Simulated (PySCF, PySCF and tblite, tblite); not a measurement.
# C4H6O: conformers and averaged spectra, part 3 of 3

PySCF and tblite. Atoms count from 0. The steps go on from the part before.

### 19 Couplings, conformer 1: B3LYP/pcSseg-1+pcJ-1

The job: settings as JSON, then the geometry in Å.

```
{"job": {"xc": "B3LYP", "basis": {"default": "pcSseg-1", "H": "pcJ-1"}, "nuclei": ["H", "F", "P", "Si", "B"], "kind": "j"}, "charge": 0, "multiplicity": 1}
C      2.149315    -0.048960     0.788155
C      1.191891     0.283135     0.123110
C     -0.005625     0.628751    -0.632199
C     -1.140824    -0.366385    -0.370887
O     -1.505899    -0.416429     0.973292
H      3.013136    -0.329247     1.362291
H     -0.337869     1.639605    -0.341762
H      0.227647     0.660294    -1.709988
H     -2.030587    -0.049037    -0.936678
H     -0.841774    -1.360046    -0.760871
H     -0.713986    -0.639009     1.479572
```

Output:

```text
coarse grid: 9152 points
cycle   1  E = -231.0270788698  dE =  5.386e-01  |g| = 7.015e-01  |ddm| = 2.913e+00
cycle   2  E = -230.9366919133  dE =  9.039e-02  |g| = 1.005e+00  |ddm| = 1.488e+00
cycle   3  E = -231.1194950285  dE = -1.828e-01  |g| = 1.119e-01  |ddm| = 9.916e-01
cycle   4  E = -231.1217306005  dE = -2.236e-03  |g| = 4.663e-02  |ddm| = 1.179e-01
cycle   5  E = -231.1220609499  dE = -3.303e-04  |g| = 3.031e-02  |ddm| = 4.883e-02
cycle   6  E = -231.1222811068  dE = -2.202e-04  |g| = 4.488e-03  |ddm| = 2.141e-02
cycle   7  E = -231.1222860883  dE = -4.981e-06  |g| = 5.020e-04  |ddm| = 4.220e-03
final grid: 88272 points
cycle   8  E = -231.1738621046  dE = -2.973e-05  |g| = 4.977e-03  |ddm| = 2.429e-02
cycle   9  E = -231.1738592761  dE =  2.828e-06  |g| = 6.191e-03  |ddm| = 8.195e-03
cycle  10  E = -231.1738678839  dE = -8.608e-06  |g| = 8.701e-04  |ddm| = 4.717e-03
cycle  11  E = -231.1738680180  dE = -1.341e-07  |g| = 3.034e-04  |ddm| = 7.555e-04
cycle  12  E = -231.1738680320  dE = -1.407e-08  |g| = 1.859e-04  |ddm| = 2.882e-04
cycle  13  E = -231.1738680402  dE = -8.187e-09  |g| = 2.406e-05  |ddm| = 1.344e-04
cycle  14  E = -231.1738680403  dE = -1.151e-10  |g| = 6.994e-06  |ddm| = 2.390e-05
converged SCF energy = -231.1738680403

Indirect spin-spin couplings (Hz)
  i      j    bonds     total        FC       PSO       DSO        SD
  5 H    6 H    4     -4.217    -3.975     1.295    -1.537         -
  5 H    7 H    4     -4.258    -4.010     1.307    -1.554         -
  5 H    8 H    5     -0.272    -0.026     1.126    -1.373         -
  6 H    7 H    2    -18.898   -18.862     2.125    -2.160         -
  6 H    8 H    3      5.708     5.738     0.226    -0.256         -
  6 H    9 H    3     13.141    13.550     2.400    -2.809         -
  6 H   10 H    4     -0.425    -0.214     0.571    -0.782         -
  7 H    8 H    3      2.346     2.394     0.312    -0.360         -
  7 H    9 H    3      2.123     2.142     0.233    -0.251         -
  7 H   10 H    4     -0.957    -0.617     1.624    -1.964         -
  8 H    9 H    2    -12.399   -12.270     1.929    -2.057         -
  8 H   10 H    3     17.379    17.950     4.021    -4.592         -
  9 H   10 H    3      1.083     1.311     0.833    -1.060         -
```

It took 8.2 s on 1 thread of Arm Neoverse V2, shared host; peak memory 0.69 GiB.

Key values: HOMO -7.47 eV, LUMO 0.52 eV; dipole 1.35 D.

### 20 Couplings, conformer 2: B3LYP/pcSseg-1+pcJ-1

The job: settings as JSON, then the geometry in Å.

```
{"job": {"xc": "B3LYP", "basis": {"default": "pcSseg-1", "H": "pcJ-1"}, "nuclei": ["H", "F", "P", "Si", "B"], "kind": "j"}, "charge": 0, "multiplicity": 1}
C      2.497178    -0.519489     0.356894
C      1.423148    -0.191130    -0.096316
C      0.111921     0.189597    -0.599217
C     -1.024561    -0.130344     0.377674
O     -2.277242     0.200216    -0.146651
H      3.454410    -0.808698     0.749185
H      0.107496     1.272256    -0.821165
H     -0.093061    -0.323220    -1.553830
H     -1.034823    -1.212992     0.575508
H     -0.825207     0.367802     1.346380
H     -2.333836     1.158672    -0.214429
```

Output:

```text
coarse grid: 9152 points
cycle   1  E = -231.0258141727  dE =  5.336e-01  |g| = 7.004e-01  |ddm| = 2.947e+00
cycle   2  E = -230.9428822001  dE =  8.293e-02  |g| = 9.868e-01  |ddm| = 2.130e+00
cycle   3  E = -231.1179069925  dE = -1.750e-01  |g| = 1.174e-01  |ddm| = 1.511e+00
cycle   4  E = -231.1203340513  dE = -2.427e-03  |g| = 5.083e-02  |ddm| = 1.435e-01
cycle   5  E = -231.1207561328  dE = -4.221e-04  |g| = 3.084e-02  |ddm| = 4.978e-02
cycle   6  E = -231.1209886513  dE = -2.325e-04  |g| = 3.209e-03  |ddm| = 2.186e-02
cycle   7  E = -231.1209911712  dE = -2.520e-06  |g| = 3.257e-04  |ddm| = 2.699e-03
final grid: 88272 points
cycle   8  E = -231.1723264715  dE = -2.944e-05  |g| = 4.604e-03  |ddm| = 2.367e-02
cycle   9  E = -231.1723239987  dE =  2.473e-06  |g| = 5.663e-03  |ddm| = 8.216e-03
cycle  10  E = -231.1723313700  dE = -7.371e-06  |g| = 1.271e-03  |ddm| = 5.387e-03
cycle  11  E = -231.1723317225  dE = -3.524e-07  |g| = 3.327e-04  |ddm| = 1.114e-03
cycle  12  E = -231.1723317445  dE = -2.206e-08  |g| = 1.545e-04  |ddm| = 3.211e-04
cycle  13  E = -231.1723317494  dE = -4.896e-09  |g| = 2.181e-05  |ddm| = 1.348e-04
cycle  14  E = -231.1723317495  dE = -8.640e-11  |g| = 7.472e-06  |ddm| = 2.463e-05
converged SCF energy = -231.1723317495

Indirect spin-spin couplings (Hz)
  i      j    bonds     total        FC       PSO       DSO        SD
  5 H    6 H    4     -4.310    -4.069     1.282    -1.523         -
  5 H    7 H    4     -4.366    -4.123     1.286    -1.530         -
  5 H   10 H    6     -0.172    -0.002     0.777    -0.948         -
  6 H    7 H    2    -18.279   -18.294     1.990    -1.975         -
  6 H    8 H    3     13.778    14.195     2.419    -2.836         -
  6 H    9 H    3      5.522     5.592     0.402    -0.471         -
  7 H    8 H    3      5.752     5.795     0.325    -0.368         -
  7 H    9 H    3     12.947    13.357     2.415    -2.826         -
  7 H   10 H    4     -0.407    -0.177     0.843    -1.073         -
  8 H    9 H    2    -13.589   -13.493     1.852    -1.948         -
  8 H   10 H    3     17.421    18.006     4.056    -4.641         -
  9 H   10 H    3      3.258     3.445     0.629    -0.816         -
```

Wall time 8.2 s (1 thread of Arm Neoverse V2, shared host); peak memory 0.69 GiB.

This run: HOMO -7.42 eV, LUMO 0.58 eV; dipole 1.38 D.

### 21 Couplings, conformer 3: B3LYP/pcSseg-1+pcJ-1

The job: settings as JSON, then the geometry in Å.

```
{"job": {"xc": "B3LYP", "basis": {"default": "pcSseg-1", "H": "pcJ-1"}, "nuclei": ["H", "F", "P", "Si", "B"], "kind": "j"}, "charge": 0, "multiplicity": 1}
C      2.386368     0.337135     0.273249
C      1.267752    -0.122990     0.323986
C     -0.078015    -0.677790     0.372321
C     -1.055295    -0.037545    -0.616692
O     -1.191444     1.341098    -0.457363
H      3.377909     0.747713     0.227511
H     -0.036452    -1.764084     0.179662
H     -0.476164    -0.572372     1.398786
H     -0.690856    -0.198640    -1.643218
H     -2.025490    -0.568517    -0.530569
H     -1.472888     1.518661     0.446365
```

Output:

```text
coarse grid: 9152 points
cycle   1  E = -231.0188352470  dE =  5.431e-01  |g| = 7.140e-01  |ddm| = 2.957e+00
cycle   2  E = -230.9206582110  dE =  9.818e-02  |g| = 1.030e+00  |ddm| = 1.612e+00
cycle   3  E = -231.1162416960  dE = -1.956e-01  |g| = 1.116e-01  |ddm| = 1.064e+00
cycle   4  E = -231.1183810333  dE = -2.139e-03  |g| = 4.896e-02  |ddm| = 1.163e-01
cycle   5  E = -231.1187524352  dE = -3.714e-04  |g| = 3.126e-02  |ddm| = 5.021e-02
cycle   6  E = -231.1189870321  dE = -2.346e-04  |g| = 4.438e-03  |ddm| = 2.201e-02
cycle   7  E = -231.1189918864  dE = -4.854e-06  |g| = 5.506e-04  |ddm| = 4.016e-03
final grid: 88272 points
cycle   8  E = -231.1702627825  dE = -2.860e-05  |g| = 4.821e-03  |ddm| = 2.934e-02
cycle   9  E = -231.1702597981  dE =  2.984e-06  |g| = 6.061e-03  |ddm| = 8.384e-03
cycle  10  E = -231.1702680908  dE = -8.293e-06  |g| = 1.268e-03  |ddm| = 4.919e-03
cycle  11  E = -231.1702684507  dE = -3.600e-07  |g| = 3.170e-04  |ddm| = 1.000e-03
cycle  12  E = -231.1702684699  dE = -1.920e-08  |g| = 1.585e-04  |ddm| = 3.067e-04
cycle  13  E = -231.1702684751  dE = -5.193e-09  |g| = 2.129e-05  |ddm| = 1.180e-04
cycle  14  E = -231.1702684752  dE = -8.384e-11  |g| = 6.738e-06  |ddm| = 2.225e-05
converged SCF energy = -231.1702684752

Indirect spin-spin couplings (Hz)
  i      j    bonds     total        FC       PSO       DSO        SD
  5 H    6 H    4     -4.384    -4.135     1.288    -1.536         -
  5 H    7 H    4     -4.169    -3.928     1.284    -1.525         -
  5 H    9 H    5     -0.204     0.027     1.094    -1.325         -
  5 H   10 H    6     -0.236    -0.025     0.671    -0.881         -
  6 H    7 H    2    -20.074   -20.071     1.991    -1.994         -
  6 H    8 H    3      2.695     2.730     0.318    -0.354         -
  6 H    9 H    3      1.952     1.959     0.127    -0.134         -
  6 H   10 H    4     -1.137    -0.851     1.582    -1.867         -
  7 H    8 H    3     14.213    14.632     2.404    -2.823         -
  7 H    9 H    3      5.427     5.475     0.263    -0.311         -
  7 H   10 H    4      0.220    -0.010    -1.346     1.576         -
  8 H    9 H    2    -13.019   -12.891     1.909    -2.037         -
  8 H   10 H    3     17.729    18.300     4.084    -4.655         -
  9 H   10 H    3      1.145     1.394     0.992    -1.242         -
```

Wall time 8 s (1 thread of Arm Neoverse V2, shared host); peak memory 0.69 GiB.

Key values: HOMO -7.35 eV, LUMO 0.46 eV; dipole 1.90 D.

### 22 Couplings, conformer 4: B3LYP/pcSseg-1+pcJ-1

The job: settings as JSON, then the geometry in Å.

```
{"job": {"xc": "B3LYP", "basis": {"default": "pcSseg-1", "H": "pcJ-1"}, "nuclei": ["H", "F", "P", "Si", "B"], "kind": "j"}, "charge": 0, "multiplicity": 1}
C      2.584730    -0.156022    -0.288612
C      1.453591     0.253724    -0.149097
C      0.084752     0.718246     0.018129
C     -0.918097    -0.418501     0.158044
O     -2.186281     0.159459     0.293202
H      3.590504    -0.512070    -0.414021
H      0.009414     1.364714     0.908743
H     -0.211435     1.341531    -0.842435
H     -0.847534    -1.072915    -0.733278
H     -0.641367    -1.035989     1.035316
H     -2.831834    -0.543779     0.409238
```

Output:

```text
coarse grid: 9152 points
cycle   1  E = -231.0258672373  dE =  5.388e-01  |g| = 7.008e-01  |ddm| = 2.933e+00
cycle   2  E = -230.9425915341  dE =  8.328e-02  |g| = 9.873e-01  |ddm| = 2.120e+00
cycle   3  E = -231.1183483068  dE = -1.758e-01  |g| = 1.046e-01  |ddm| = 1.478e+00
cycle   4  E = -231.1203913863  dE = -2.043e-03  |g| = 3.595e-02  |ddm| = 1.261e-01
cycle   5  E = -231.1205610896  dE = -1.697e-04  |g| = 2.581e-02  |ddm| = 3.963e-02
cycle   6  E = -231.1207224927  dE = -1.614e-04  |g| = 3.769e-03  |ddm| = 1.806e-02
cycle   7  E = -231.1207260069  dE = -3.514e-06  |g| = 3.563e-04  |ddm| = 2.812e-03
final grid: 88272 points
cycle   8  E = -231.1722443968  dE = -2.857e-05  |g| = 4.912e-03  |ddm| = 2.803e-02
cycle   9  E = -231.1722411988  dE =  3.198e-06  |g| = 6.189e-03  |ddm| = 8.635e-03
cycle  10  E = -231.1722498828  dE = -8.684e-06  |g| = 1.348e-03  |ddm| = 5.459e-03
cycle  11  E = -231.1722502892  dE = -4.064e-07  |g| = 3.344e-04  |ddm| = 1.096e-03
cycle  12  E = -231.1722503120  dE = -2.278e-08  |g| = 1.470e-04  |ddm| = 3.243e-04
cycle  13  E = -231.1722503164  dE = -4.406e-09  |g| = 2.323e-05  |ddm| = 1.330e-04
cycle  14  E = -231.1722503165  dE = -9.584e-11  |g| = 7.148e-06  |ddm| = 2.723e-05
converged SCF energy = -231.1722503165

Indirect spin-spin couplings (Hz)
  i      j    bonds     total        FC       PSO       DSO        SD
  5 H    6 H    4     -4.393    -4.151     1.282    -1.524         -
  5 H    7 H    4     -4.413    -4.171     1.279    -1.521         -
  5 H   10 H    6     -0.208    -0.027     0.842    -1.023         -
  6 H    7 H    2    -18.887   -18.899     1.971    -1.960         -
  6 H    8 H    3     13.685    14.096     2.444    -2.855         -
  6 H    9 H    3      6.043     6.101     0.319    -0.376         -
  6 H   10 H    4     -0.641    -0.269     2.216    -2.588         -
  7 H    8 H    3      5.770     5.834     0.352    -0.416         -
  7 H    9 H    3     13.663    14.075     2.444    -2.856         -
  7 H   10 H    4     -0.580    -0.206     2.280    -2.654         -
  8 H    9 H    2     -8.266    -8.184     1.869    -1.951         -
  8 H   10 H    3      0.920     1.162     0.876    -1.118         -
  9 H   10 H    3      1.471     1.689     0.768    -0.985         -
```

It took 7.9 s on 1 thread of Arm Neoverse V2, shared host; peak memory 0.69 GiB.

In short: HOMO -7.48 eV, LUMO 0.87 eV; dipole 1.59 D.

### 23 The ensemble: properties at PBE0/pcSseg-2

The job: settings as JSON, then the geometry in Å.

```
{"job": {"study": "conf", "smiles": "C#CCCO", "search": {"seed": 817, "n_embed": 90, "ff_keep": 18, "window": 4.0, "nmax": 7, "temps": [200, 250, 298.15, 350, 400], "t_ref": 298.15, "order": 0.0005, "geom": true}, "level": {"nmr": {"xc": "PBE0", "basis": "pcSseg-2"}, "sp": {"xc": "PBE0", "basis": "def2-TZVP"}, "j": {"xc": "B3LYP", "basis": {"default": "pcSseg-1", "H": "pcJ-1"}, "nuclei": ["H", "F", "P", "Si", "B"], "top": 4}}, "kind": "conf"}, "charge": 0, "multiplicity": 1}
C      2.149315    -0.048960     0.788155
C      1.191891     0.283135     0.123110
C     -0.005625     0.628751    -0.632199
C     -1.140824    -0.366385    -0.370887
O     -1.505899    -0.416429     0.973292
H      3.013136    -0.329247     1.362291
H     -0.337869     1.639605    -0.341762
H      0.227647     0.660294    -1.709988
H     -2.030587    -0.049037    -0.936678
H     -0.841774    -1.360046    -0.760871
H     -0.713986    -0.639009     1.479572
```

Output:

```text
conformer  sym    E(xTB)   E(DFT)   G(298.15 K)  weight  dipole/D
    1     C1      0.000    0.000    0.000   0.8366    1.298
    2     C1      0.777    1.507    1.410   0.0775    1.338
    3     C1      1.635    2.593    2.414   0.0142    1.877
    4     Cs      1.742    1.495    1.618   0.0545    1.512
    5     C1      3.053    2.663    2.301   0.0172    1.957

mean shielding (ppm) by class
class atoms           200 K      250 K   298.15 K      350 K      400 K
  0 C  0            106.723    106.812    106.913    107.025    107.126
  1 C  1             95.552      95.67      95.79     95.909     96.008
  2 C  2            157.463    157.485    157.509    157.534    157.557
  3 C  3            119.405    119.289    119.163    119.031    118.916
  4 O  4            297.909    297.569    297.209    296.838    296.522
  5 H  5              29.48     29.487     29.495     29.503     29.511
  6 H  6,7           28.856     28.856     28.857     28.858     28.859
  7 H  8,9           27.668     27.662     27.655     27.647      27.64
  8 H  10            29.888     29.956     30.031     30.115      30.19
```

The search (ETKDG and KDG, MMFF94s, GFN2-xTB) embedded 90 structures, kept 5 distinct ones after the force field and 5 after xTB; 5 were carried on (window 4.0 kcal/mol at the search's own energies). Energies: PBE0/def2-TZVP with D3(BJ).

Conformer by conformer (298 K):

```
no.  group  mirror pair  ΔE xTB  ΔE DFT    ΔG  weight (%)  μ (D)  C1–C2–C3–O4 (°)  C2–C3–O4–H10 (°)      A, B, C (GHz)
  1     C1          yes    0.00    0.00  0.00        83.7   1.30               60               -57  10.58, 3.38, 2.77
  2     C1          yes    0.78    1.51  1.41         7.7   1.34             -178               -68  26.13, 2.27, 2.16
  3     C1          yes    1.64    2.59  2.41         1.4   1.88              -58               -57  11.02, 3.17, 2.67
  4     Cs           no    1.74    1.50  1.62         5.5   1.51             -179              -178  26.94, 2.29, 2.17
  5     C1          yes    3.05    2.66  2.30         1.7   1.96               66              -164  11.36, 3.14, 2.67
```

Energies in kcal/mol. ΔG holds xTB vibrations and rotation, symmetry numbers and mirror pairs.

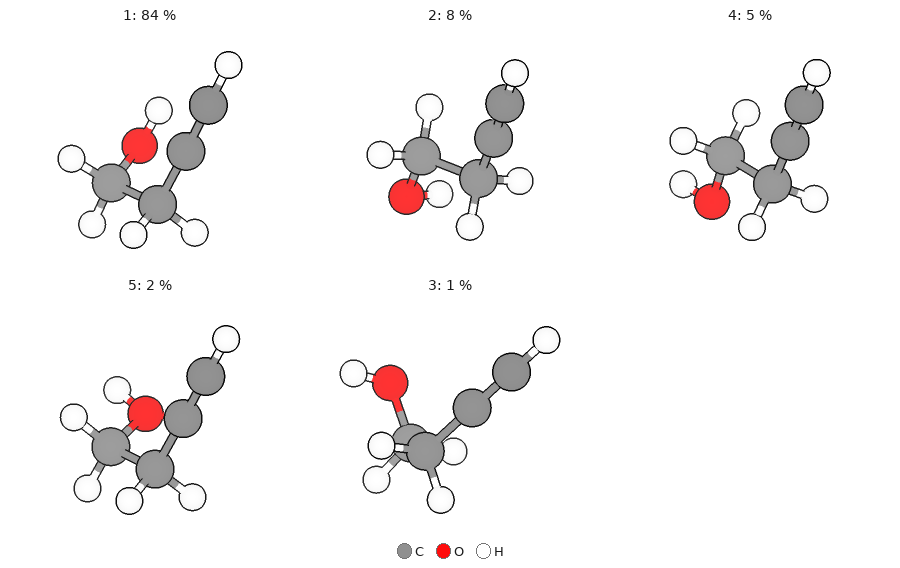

The conformers with their weights.

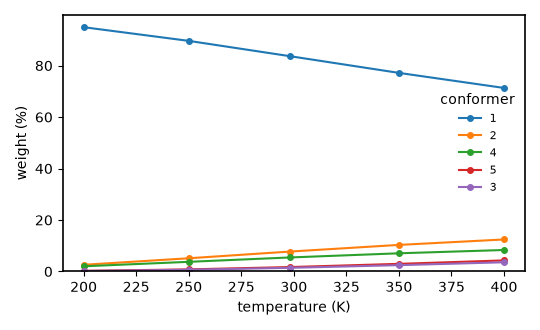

Weights against temperature.

Other ways of weighting, at the same temperature:

```
                                  scheme    1   2   4   5   3  mean μ (D)
                         DFT free energy   84   8   5   2   1        1.33
            DFT energy, symmetry counted   88   7   4   1   1        1.32
                        DFT energy alone   85   7   7   1   1        1.33
            xTB energy, symmetry counted   73  20   2   0   5        1.34
                         xTB free energy   69  22   3   1   6        1.35
                   lowest conformer only  100   0   0   0   0        1.30
                           equal weights   20  20  20  20  20        1.60
conformers found from three starts alone   90   8   0   0   2        1.31
```

Shifts against references run at the same level (17O H2O 328.2, 13C TMS 184.1, 1H TMS 31.25 ppm of shielding), by class of atoms, at 298 K:

```
 atoms                           environment  no. 1  no. 2  no. 4  average
    C1                         alkyne carbon   88.7   85.5   86.7     88.3
    C0                terminal alkyne carbon   77.5   76.2   75.4     77.2
    C3                   sp3 CH2 bonded to O   64.6   67.1   66.8     65.0
    C2                   propargylic sp3 CH2   26.7   27.8   24.1     26.6
H8, H9    hydrogen on an sp3 CH2 bonded to O   3.57   3.64   3.74     3.59
H6, H7     hydrogen on a propargylic sp3 CH2   2.39   2.33   2.47     2.39
    H5  hydrogen on a terminal alkyne carbon   1.77   1.66   1.61     1.75
   H10         hydrogen on an alcohol oxygen   1.42   0.09   0.30     1.21
    O4                        alcohol oxygen   29.9   42.7   29.6     30.9
```

Couplings (Hz, B3LYP/pcSseg-1+pcJ-1; one pair named for each class), from conformers that hold 98 % of the weight:

```
  pair  bonds  no. 1  no. 2  no. 4  average
 H6–H7      2  -18.9  -18.3  -18.9    -18.9
 H8–H9      2  -12.4  -13.6   -8.3    -12.3
H8–H10      3    9.2   10.3    1.2      8.9
 H6–H9      3    7.7    5.6    5.9      7.5
 H6–H8      3    3.9   13.4   13.7      5.2
 H5–H6      4   -4.2   -4.3   -4.4     -4.3
H6–H10      4   -0.7   -0.2   -0.6     -0.6
```

Effective distances for nuclear Overhauser effects, ⟨r⁻⁶⟩^(−1/6) over all pairs of two classes (Å): H8···H10 2.50; H6···H8 2.57; H6···H10 3.10; H5···H10 3.85.

### 24 Outcome

What follows sums up all 3 parts.

| quantity | value |
| --- | --- |
| conformers | 5; the first in weight is no. 1 (C1), 84 % at 298 K |
| root-mean-square dipole | 1.34 D |
| averaged 13C shifts (PBE0/pcSseg-2) | 88.3, 77.2, 65.0, 26.6 ppm |
| averaged 1H shifts (PBE0/pcSseg-2) | 3.59, 2.39, 1.75, 1.21 ppm |

**Reading.** At 298 K conformer 1 holds 84 % of the ensemble (95 % at 200 K, 71 % at 400 K). Among conformers over 5 %, H10 differs by 1.33 ppm, while the average moves by 0.30 ppm from 200 to 400 K. Among vicinal couplings, H6–H8 differs most between the conformers listed (3.9 for no. 1, 13.4 for no. 2, 13.7 for no. 4; average 5.2 Hz). Protons on O, N, S or Se exchange and bind to solvent, so their values hold for the lone molecule only.
